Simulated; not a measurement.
**Run report: ZnNH$_{4}$ClO, molecular dynamics (part 1 of 3)**

The run: molecular dynamics of ZnNH$_{4}$ClO. Method and program: RKS PBE0-D4/def2-SVP.

It belongs to a series of runs on one base structure; here: dynamics from the highest image of the converged band.

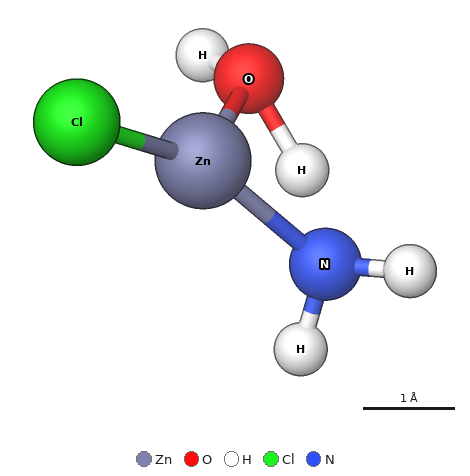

**Figure 1.** The structure as given in the input (ball-and-stick view, seen at a tilt). Sticks mark near contacts. Bond lengths as drawn: Cl–Zn 2.13 Å, H–N 1.02 Å, H–O 0.96 to 1.17 Å, N–Zn 1.97 Å and O–Zn 2.00 Å.

## Input file
```yaml
crystal:
  periodic: [false, false, false]
  atoms:
    - { symbol: Zn, position_ang: [0.481388, 0.032031, -0.129671] }
    - { symbol: O, position_ang: [-0.05074, -0.239117, 1.77654] }
    - { symbol: H, position_ang: [-0.758826, 0.132075, 2.310471] }
    - { symbol: Cl, position_ang: [-0.516544, -0.196112, -1.993763] }
    - { symbol: "N", position_ang: [2.034419, 0.553629, 0.962612] }
    - { symbol: H, position_ang: [2.872207, -0.025948, 0.964716] }
    - { symbol: H, position_ang: [2.346779, 1.522719, 0.924067] }
    - { symbol: H, position_ang: [1.023617, 0.226024, 1.810328] }
basis:
  gaussian: { orbitals: def2-SVP }
hamiltonian:
  xc: pbe0
  dispersion: d4
md:
  timestep: 0.5
  n_steps: 200
  ensemble: nve
  temperature: 300.0
  initial_velocities: maxwell_boltzmann
  seed: 6801
```

Hardware: 2 threads of Arm Neoverse N1, 24 GiB of memory available, shared host.

Run as:
```bash
dft run input.yaml --threads 2 --pin off --max-ram 3072MiB --backend cpu --events-out ev --progress --plain --runs-dir out
```

## The program's output
```
Engine: dft, aarch64-unknown-linux-gnu
Functional definition: PBE0
  parameter a = 0.25
  parameter kappa = 0.804
  parameter beta = 0.06672455060314922
  exchange = (1 - a)*pbe_x(kappa = kappa, mu = beta*pi^2/3) + a*exact_x
  correlation = pbe_c(beta = beta)
1007 factors; integrals over basis functions are off by at most 4.4e-4 eV
mean field evaluation 1: about -64509.5721 eV, gradient 6.9e1 eV
mean field evaluation 2: about -64499.3289 eV, gradient 9.9e1 eV
mean field evaluation 4: about -64518.1761 eV, gradient 2.8e0 eV
mean field evaluation 8: about -64518.2787 eV, gradient 1.2e-1 eV
mean field evaluation 16: about -64518.2787 eV, gradient 7.9e-6 eV
mean field -64518.27867649 eV, -2371.0030093009 hartree, gradient 7.9e-6 eV, S^2 0.000000; 0 other end points of the search recorded, 0 dependent functions left out
the calculation of the forces begins
reference -64518.27870884 eV, -2371.0030104897 hartree; 33, 33 occupied and 64, 64 virtual orbitals, 1007 factors
md step     0: t =     0.00 fs  T =   300.0 K  F+E_penalty+E_count = -64518.39419987 eV  E_kin = 0.232668 eV  conserved = -64518.16153187 eV  (27 SCF iters)
these checks for a lower state are left out or cut short: starts, cluster_reference, orbital_swaps, neighbouring_geometries, increment
1007 factors; integrals over basis functions are off by at most 4.8e-4 eV
mean field -64518.26841042 eV, -2371.0026320299 hartree, gradient 1.8e-5 eV, S^2 0.000000; 0 other end points of the search recorded, 0 dependent functions left out
the calculation of the forces begins
reference -64518.26844280 eV, -2371.0026332200 hartree; 33, 33 occupied and 64, 64 virtual orbitals, 1007 factors
md step     1: t =     0.50 fs  T =   287.1 K  F+E_penalty+E_count = -64518.38386139 eV  E_kin = 0.222669 eV  conserved = -64518.16119281 eV  (31 SCF iters)
[... from here on the SCF iterations and repeated set-up lines of each step are left out, up to the last step ...]
md step     2: t =     1.00 fs  T =   254.7 K  F+E_penalty+E_count = -64518.35805422 eV  E_kin = 0.197517 eV  conserved = -64518.16053754 eV  (31 SCF iters)
md step     3: t =     1.50 fs  T =   215.1 K  F+E_penalty+E_count = -64518.32670800 eV  E_kin = 0.166852 eV  conserved = -64518.15985644 eV  (32 SCF iters)
md step     4: t =     2.00 fs  T =   181.7 K  F+E_penalty+E_count = -64518.30031036 eV  E_kin = 0.140896 eV  conserved = -64518.15941423 eV  (32 SCF iters)
md step     5: t =     2.50 fs  T =   163.0 K  F+E_penalty+E_count = -64518.28576120 eV  E_kin = 0.126419 eV  conserved = -64518.15934220 eV  (32 SCF iters)
md step     6: t =     3.00 fs  T =   160.7 K  F+E_penalty+E_count = -64518.28426716 eV  E_kin = 0.124666 eV  conserved = -64518.15960099 eV  (32 SCF iters)
md step     7: t =     3.50 fs  T =   170.0 K  F+E_penalty+E_count = -64518.29185823 eV  E_kin = 0.131816 eV  conserved = -64518.16004189 eV  (32 SCF iters)
md step     8: t =     4.00 fs  T =   182.0 K  F+E_penalty+E_count = -64518.30166603 eV  E_kin = 0.141168 eV  conserved = -64518.16049852 eV  (32 SCF iters)
md step     9: t =     4.50 fs  T =   187.9 K  F+E_penalty+E_count = -64518.30659657 eV  E_kin = 0.145766 eV  conserved = -64518.16083053 eV  (32 SCF iters)
md step    10: t =     5.00 fs  T =   181.5 K  F+E_penalty+E_count = -64518.30167921 eV  E_kin = 0.140766 eV  conserved = -64518.16091295 eV  (31 SCF iters)
md step    11: t =     5.50 fs  T =   161.7 K  F+E_penalty+E_count = -64518.28606954 eV  E_kin = 0.125417 eV  conserved = -64518.16065234 eV  (32 SCF iters)
md step    12: t =     6.00 fs  T =   134.4 K  F+E_penalty+E_count = -64518.26434547 eV  E_kin = 0.104268 eV  conserved = -64518.16007766 eV  (32 SCF iters)
md step    13: t =     6.50 fs  T =   111.3 K  F+E_penalty+E_count = -64518.24576351 eV  E_kin = 0.086324 eV  conserved = -64518.15943995 eV  (32 SCF iters)
md step    14: t =     7.00 fs  T =   104.5 K  F+E_penalty+E_count = -64518.24021985 eV  E_kin = 0.081075 eV  conserved = -64518.15914527 eV  (32 SCF iters)
md step    15: t =     7.50 fs  T =   119.5 K  F+E_penalty+E_count = -64518.25215405 eV  E_kin = 0.092697 eV  conserved = -64518.15945749 eV  (32 SCF iters)
md step    16: t =     8.00 fs  T =   150.2 K  F+E_penalty+E_count = -64518.27674951 eV  E_kin = 0.116519 eV  conserved = -64518.16023033 eV  (31 SCF iters)
md step    17: t =     8.50 fs  T =   182.0 K  F+E_penalty+E_count = -64518.30217020 eV  E_kin = 0.141177 eV  conserved = -64518.16099332 eV  (28 SCF iters)
md step    18: t =     9.00 fs  T =   200.2 K  F+E_penalty+E_count = -64518.31655807 eV  E_kin = 0.155239 eV  conserved = -64518.16131931 eV  (32 SCF iters)
md step    19: t =     9.50 fs  T =   197.8 K  F+E_penalty+E_count = -64518.31452084 eV  E_kin = 0.153422 eV  conserved = -64518.16109922 eV  (31 SCF iters)
md step    20: t =    10.00 fs  T =   178.5 K  F+E_penalty+E_count = -64518.29896953 eV  E_kin = 0.138430 eV  conserved = -64518.16053903 eV  (31 SCF iters)
md step    21: t =    10.50 fs  T =   152.4 K  F+E_penalty+E_count = -64518.27817753 eV  E_kin = 0.118213 eV  conserved = -64518.15996423 eV  (31 SCF iters)
md step    22: t =    11.00 fs  T =   130.6 K  F+E_penalty+E_count = -64518.26089363 eV  E_kin = 0.101284 eV  conserved = -64518.15960991 eV  (32 SCF iters)
md step    23: t =    11.50 fs  T =   120.1 K  F+E_penalty+E_count = -64518.25267324 eV  E_kin = 0.093142 eV  conserved = -64518.15953123 eV  (32 SCF iters)
md step    24: t =    12.00 fs  T =   122.7 K  F+E_penalty+E_count = -64518.25484832 eV  E_kin = 0.095187 eV  conserved = -64518.15966138 eV  (32 SCF iters)
md step    25: t =    12.50 fs  T =   136.0 K  F+E_penalty+E_count = -64518.26540716 eV  E_kin = 0.105489 eV  conserved = -64518.15991778 eV  (32 SCF iters)
md step    26: t =    13.00 fs  T =   154.7 K  F+E_penalty+E_count = -64518.28026372 eV  E_kin = 0.120014 eV  conserved = -64518.16024953 eV  (32 SCF iters)
md step    27: t =    13.50 fs  T =   172.2 K  F+E_penalty+E_count = -64518.29417118 eV  E_kin = 0.133563 eV  conserved = -64518.16060842 eV  (31 SCF iters)
md step    28: t =    14.00 fs  T =   181.5 K  F+E_penalty+E_count = -64518.30163665 eV  E_kin = 0.140740 eV  conserved = -64518.16089665 eV  (32 SCF iters)
md step    29: t =    14.50 fs  T =   177.4 K  F+E_penalty+E_count = -64518.29851344 eV  E_kin = 0.137548 eV  conserved = -64518.16096534 eV  (32 SCF iters)
md step    30: t =    15.00 fs  T =   159.3 K  F+E_penalty+E_count = -64518.28422331 eV  E_kin = 0.123525 eV  conserved = -64518.16069869 eV  (32 SCF iters)
md step    31: t =    15.50 fs  T =   133.0 K  F+E_penalty+E_count = -64518.26330246 eV  E_kin = 0.103146 eV  conserved = -64518.16015650 eV  (32 SCF iters)
md step    32: t =    16.00 fs  T =   109.1 K  F+E_penalty+E_count = -64518.24425140 eV  E_kin = 0.084618 eV  conserved = -64518.15963338 eV  (32 SCF iters)
md step    33: t =    16.50 fs  T =    97.4 K  F+E_penalty+E_count = -64518.23503368 eV  E_kin = 0.075551 eV  conserved = -64518.15948279 eV  (32 SCF iters)
md step    34: t =    17.00 fs  T =   100.7 K  F+E_penalty+E_count = -64518.23791520 eV  E_kin = 0.078116 eV  conserved = -64518.15979930 eV  (32 SCF iters)
md step    35: t =    17.50 fs  T =   113.2 K  F+E_penalty+E_count = -64518.24813083 eV  E_kin = 0.087816 eV  conserved = -64518.16031527 eV  (28 SCF iters)
md step    36: t =    18.00 fs  T =   125.2 K  F+E_penalty+E_count = -64518.25777003 eV  E_kin = 0.097110 eV  conserved = -64518.16066002 eV  (32 SCF iters)
md step    37: t =    18.50 fs  T =   129.7 K  F+E_penalty+E_count = -64518.26124283 eV  E_kin = 0.100568 eV  conserved = -64518.16067517 eV  (32 SCF iters)
md step    38: t =    19.00 fs  T =   125.5 K  F+E_penalty+E_count = -64518.25781271 eV  E_kin = 0.097352 eV  conserved = -64518.16046040 eV  (32 SCF iters)
md step    39: t =    19.50 fs  T =   116.3 K  F+E_penalty+E_count = -64518.25035675 eV  E_kin = 0.090161 eV  conserved = -64518.16019531 eV  (32 SCF iters)
md step    40: t =    20.00 fs  T =   106.8 K  F+E_penalty+E_count = -64518.24277896 eV  E_kin = 0.082798 eV  conserved = -64518.15998142 eV  (32 SCF iters)
md step    41: t =    20.50 fs  T =   101.3 K  F+E_penalty+E_count = -64518.23839340 eV  E_kin = 0.078562 eV  conserved = -64518.15983112 eV  (32 SCF iters)
md step    42: t =    21.00 fs  T =   102.9 K  F+E_penalty+E_count = -64518.23957002 eV  E_kin = 0.079828 eV  conserved = -64518.15974178 eV  (32 SCF iters)
md step    43: t =    21.50 fs  T =   113.4 K  F+E_penalty+E_count = -64518.24766436 eV  E_kin = 0.087920 eV  conserved = -64518.15974386 eV  (32 SCF iters)
md step    44: t =    22.00 fs  T =   132.4 K  F+E_penalty+E_count = -64518.26253660 eV  E_kin = 0.102650 eV  conserved = -64518.15988630 eV  (32 SCF iters)
md step    45: t =    22.50 fs  T =   156.9 K  F+E_penalty+E_count = -64518.28185303 eV  E_kin = 0.121666 eV  conserved = -64518.16018736 eV  (32 SCF iters)
md step    46: t =    23.00 fs  T =   180.9 K  F+E_penalty+E_count = -64518.30089584 eV  E_kin = 0.140307 eV  conserved = -64518.16058846 eV  (31 SCF iters)
md step    47: t =    23.50 fs  T =   196.8 K  F+E_penalty+E_count = -64518.31356463 eV  E_kin = 0.152625 eV  conserved = -64518.16093917 eV  (32 SCF iters)
md step    48: t =    24.00 fs  T =   198.2 K  F+E_penalty+E_count = -64518.31473965 eV  E_kin = 0.153697 eV  conserved = -64518.16104246 eV  (32 SCF iters)
md step    49: t =    24.50 fs  T =   183.7 K  F+E_penalty+E_count = -64518.30323728 eV  E_kin = 0.142463 eV  conserved = -64518.16077410 eV  (32 SCF iters)
md step    50: t =    25.00 fs  T =   159.0 K  F+E_penalty+E_count = -64518.28352702 eV  E_kin = 0.123306 eV  conserved = -64518.16022101 eV  (32 SCF iters)
md step    51: t =    25.50 fs  T =   134.8 K  F+E_penalty+E_count = -64518.26426147 eV  E_kin = 0.104573 eV  conserved = -64518.15968811 eV  (32 SCF iters)
md step    52: t =    26.00 fs  T =   121.4 K  F+E_penalty+E_count = -64518.25367350 eV  E_kin = 0.094185 eV  conserved = -64518.15948867 eV  (32 SCF iters)
md step    53: t =    26.50 fs  T =   122.8 K  F+E_penalty+E_count = -64518.25492118 eV  E_kin = 0.095227 eV  conserved = -64518.15969387 eV  (28 SCF iters)
md step    54: t =    27.00 fs  T =   135.1 K  F+E_penalty+E_count = -64518.26493207 eV  E_kin = 0.104814 eV  conserved = -64518.16011851 eV  (31 SCF iters)
md step    55: t =    27.50 fs  T =   150.2 K  F+E_penalty+E_count = -64518.27704346 eV  E_kin = 0.116527 eV  conserved = -64518.16051623 eV  (31 SCF iters)
md step    56: t =    28.00 fs  T =   159.9 K  F+E_penalty+E_count = -64518.28475682 eV  E_kin = 0.124028 eV  conserved = -64518.16072876 eV  (31 SCF iters)
md step    57: t =    28.50 fs  T =   159.4 K  F+E_penalty+E_count = -64518.28434849 eV  E_kin = 0.123649 eV  conserved = -64518.16069981 eV  (31 SCF iters)
md step    58: t =    29.00 fs  T =   148.9 K  F+E_penalty+E_count = -64518.27591117 eV  E_kin = 0.115461 eV  conserved = -64518.16045020 eV  (32 SCF iters)
md step    59: t =    29.50 fs  T =   132.8 K  F+E_penalty+E_count = -64518.26309645 eV  E_kin = 0.103029 eV  conserved = -64518.16006735 eV  (31 SCF iters)
md step    60: t =    30.00 fs  T =   118.7 K  F+E_penalty+E_count = -64518.25174919 eV  E_kin = 0.092064 eV  conserved = -64518.15968521 eV  (32 SCF iters)
md step    61: t =    30.50 fs  T =   113.9 K  F+E_penalty+E_count = -64518.24778388 eV  E_kin = 0.088340 eV  conserved = -64518.15944340 eV  (32 SCF iters)
md step    62: t =    31.00 fs  T =   123.1 K  F+E_penalty+E_count = -64518.25495440 eV  E_kin = 0.095509 eV  conserved = -64518.15944504 eV  (32 SCF iters)
md step    63: t =    31.50 fs  T =   146.3 K  F+E_penalty+E_count = -64518.27321334 eV  E_kin = 0.113489 eV  conserved = -64518.15972433 eV  (32 SCF iters)
md step    64: t =    32.00 fs  T =   177.9 K  F+E_penalty+E_count = -64518.29819670 eV  E_kin = 0.137972 eV  conserved = -64518.16022507 eV  (32 SCF iters)
md step    65: t =    32.50 fs  T =   208.1 K  F+E_penalty+E_count = -64518.32218315 eV  E_kin = 0.161393 eV  conserved = -64518.16078982 eV  (32 SCF iters)
md step    66: t =    33.00 fs  T =   226.2 K  F+E_penalty+E_count = -64518.33664808 eV  E_kin = 0.175468 eV  conserved = -64518.16117967 eV  (32 SCF iters)
md step    67: t =    33.50 fs  T =   225.4 K  F+E_penalty+E_count = -64518.33599159 eV  E_kin = 0.174830 eV  conserved = -64518.16116160 eV  (32 SCF iters)
md step    68: t =    34.00 fs  T =   206.7 K  F+E_penalty+E_count = -64518.32100411 eV  E_kin = 0.160339 eV  conserved = -64518.16066491 eV  (32 SCF iters)
md step    69: t =    34.50 fs  T =   180.3 K  F+E_penalty+E_count = -64518.29971198 eV  E_kin = 0.139802 eV  conserved = -64518.15991007 eV  (32 SCF iters)
md step    70: t =    35.00 fs  T =   160.6 K  F+E_penalty+E_count = -64518.28386045 eV  E_kin = 0.124526 eV  conserved = -64518.15933466 eV  (32 SCF iters)
md step    71: t =    35.50 fs  T =   158.6 K  F+E_penalty+E_count = -64518.28230383 eV  E_kin = 0.123014 eV  conserved = -64518.15929011 eV  (28 SCF iters)
md step    72: t =    36.00 fs  T =   175.4 K  F+E_penalty+E_count = -64518.29576507 eV  E_kin = 0.135996 eV  conserved = -64518.15976870 eV  (32 SCF iters)
md step    73: t =    36.50 fs  T =   201.7 K  F+E_penalty+E_count = -64518.31688828 eV  E_kin = 0.156449 eV  conserved = -64518.16043911 eV  (32 SCF iters)
md step    74: t =    37.00 fs  T =   224.6 K  F+E_penalty+E_count = -64518.33514715 eV  E_kin = 0.174227 eV  conserved = -64518.16092010 eV  (32 SCF iters)
md step    75: t =    37.50 fs  T =   234.2 K  F+E_penalty+E_count = -64518.34268537 eV  E_kin = 0.181675 eV  conserved = -64518.16101069 eV  (32 SCF iters)
md step    76: t =    38.00 fs  T =   228.0 K  F+E_penalty+E_count = -64518.33759759 eV  E_kin = 0.176865 eV  conserved = -64518.16073305 eV  (32 SCF iters)
md step    77: t =    38.50 fs  T =   210.9 K  F+E_penalty+E_count = -64518.32380212 eV  E_kin = 0.163554 eV  conserved = -64518.16024860 eV  (32 SCF iters)
md step    78: t =    39.00 fs  T =   192.0 K  F+E_penalty+E_count = -64518.30863992 eV  E_kin = 0.148885 eV  conserved = -64518.15975458 eV  (32 SCF iters)
md step    79: t =    39.50 fs  T =   181.0 K  F+E_penalty+E_count = -64518.29977461 eV  E_kin = 0.140358 eV  conserved = -64518.15941661 eV  (25 SCF iters)
md step    80: t =    40.00 fs  T =   184.6 K  F+E_penalty+E_count = -64518.30250596 eV  E_kin = 0.143166 eV  conserved = -64518.15933968 eV  (24 SCF iters)
md step    81: t =    40.50 fs  T =   204.3 K  F+E_penalty+E_count = -64518.31803652 eV  E_kin = 0.158478 eV  conserved = -64518.15955856 eV  (25 SCF iters)
md step    82: t =    41.00 fs  T =   235.8 K  F+E_penalty+E_count = -64518.34291170 eV  E_kin = 0.182883 eV  conserved = -64518.16002890 eV  (32 SCF iters)
md step    83: t =    41.50 fs  T =   269.7 K  F+E_penalty+E_count = -64518.36978499 eV  E_kin = 0.209168 eV  conserved = -64518.16061709 eV  (32 SCF iters)
md step    84: t =    42.00 fs  T =   294.6 K  F+E_penalty+E_count = -64518.38962028 eV  E_kin = 0.228514 eV  conserved = -64518.16110674 eV  (32 SCF iters)
md step    85: t =    42.50 fs  T =   301.6 K  F+E_penalty+E_count = -64518.39513211 eV  E_kin = 0.233877 eV  conserved = -64518.16125518 eV  (32 SCF iters)
md step    86: t =    43.00 fs  T =   288.2 K  F+E_penalty+E_count = -64518.38447089 eV  E_kin = 0.223547 eV  conserved = -64518.16092429 eV  (32 SCF iters)
md step    87: t =    43.50 fs  T =   261.6 K  F+E_penalty+E_count = -64518.36313547 eV  E_kin = 0.202906 eV  conserved = -64518.16022932 eV  (32 SCF iters)
md step    88: t =    44.00 fs  T =   235.2 K  F+E_penalty+E_count = -64518.34199076 eV  E_kin = 0.182435 eV  conserved = -64518.15955600 eV  (32 SCF iters)
md step    89: t =    44.50 fs  T =   221.8 K  F+E_penalty+E_count = -64518.33136814 eV  E_kin = 0.172041 eV  conserved = -64518.15932708 eV  (32 SCF iters)
md step    90: t =    45.00 fs  T =   225.8 K  F+E_penalty+E_count = -64518.33478170 eV  E_kin = 0.175113 eV  conserved = -64518.15966860 eV  (28 SCF iters)
md step    91: t =    45.50 fs  T =   240.8 K  F+E_penalty+E_count = -64518.34705067 eV  E_kin = 0.186735 eV  conserved = -64518.16031557 eV  (31 SCF iters)
md step    92: t =    46.00 fs  T =   254.4 K  F+E_penalty+E_count = -64518.35817711 eV  E_kin = 0.197323 eV  conserved = -64518.16085402 eV  (32 SCF iters)
md step    93: t =    46.50 fs  T =   256.0 K  F+E_penalty+E_count = -64518.35956898 eV  E_kin = 0.198549 eV  conserved = -64518.16101989 eV  (31 SCF iters)
md step    94: t =    47.00 fs  T =   241.7 K  F+E_penalty+E_count = -64518.34821333 eV  E_kin = 0.187414 eV  conserved = -64518.16079916 eV  (32 SCF iters)
md step    95: t =    47.50 fs  T =   215.0 K  F+E_penalty+E_count = -64518.32712375 eV  E_kin = 0.166779 eV  conserved = -64518.16034482 eV  (32 SCF iters)
md step    96: t =    48.00 fs  T =   184.7 K  F+E_penalty+E_count = -64518.30311319 eV  E_kin = 0.143257 eV  conserved = -64518.15985608 eV  (32 SCF iters)
md step    97: t =    48.50 fs  T =   160.1 K  F+E_penalty+E_count = -64518.28370209 eV  E_kin = 0.124203 eV  conserved = -64518.15949893 eV  (23 SCF iters)
md step    98: t =    49.00 fs  T =   148.4 K  F+E_penalty+E_count = -64518.27445434 eV  E_kin = 0.115082 eV  conserved = -64518.15937278 eV  (24 SCF iters)
md step    99: t =    49.50 fs  T =   152.0 K  F+E_penalty+E_count = -64518.27734808 eV  E_kin = 0.117847 eV  conserved = -64518.15950150 eV  (24 SCF iters)
md step   100: t =    50.00 fs  T =   168.3 K  F+E_penalty+E_count = -64518.29037724 eV  E_kin = 0.130543 eV  conserved = -64518.15983438 eV  (25 SCF iters)
md step   101: t =    50.50 fs  T =   191.0 K  F+E_penalty+E_count = -64518.30837618 eV  E_kin = 0.148120 eV  conserved = -64518.16025628 eV  (31 SCF iters)
md step   102: t =    51.00 fs  T =   211.8 K  F+E_penalty+E_count = -64518.32487376 eV  E_kin = 0.164258 eV  conserved = -64518.16061531 eV  (32 SCF iters)
md step   103: t =    51.50 fs  T =   224.0 K  F+E_penalty+E_count = -64518.33450120 eV  E_kin = 0.173731 eV  conserved = -64518.16077016 eV  (32 SCF iters)
md step   104: t =    52.00 fs  T =   225.0 K  F+E_penalty+E_count = -64518.33517380 eV  E_kin = 0.174525 eV  conserved = -64518.16064845 eV  (31 SCF iters)
md step   105: t =    52.50 fs  T =   217.7 K  F+E_penalty+E_count = -64518.32913428 eV  E_kin = 0.168840 eV  conserved = -64518.16029386 eV  (32 SCF iters)
```
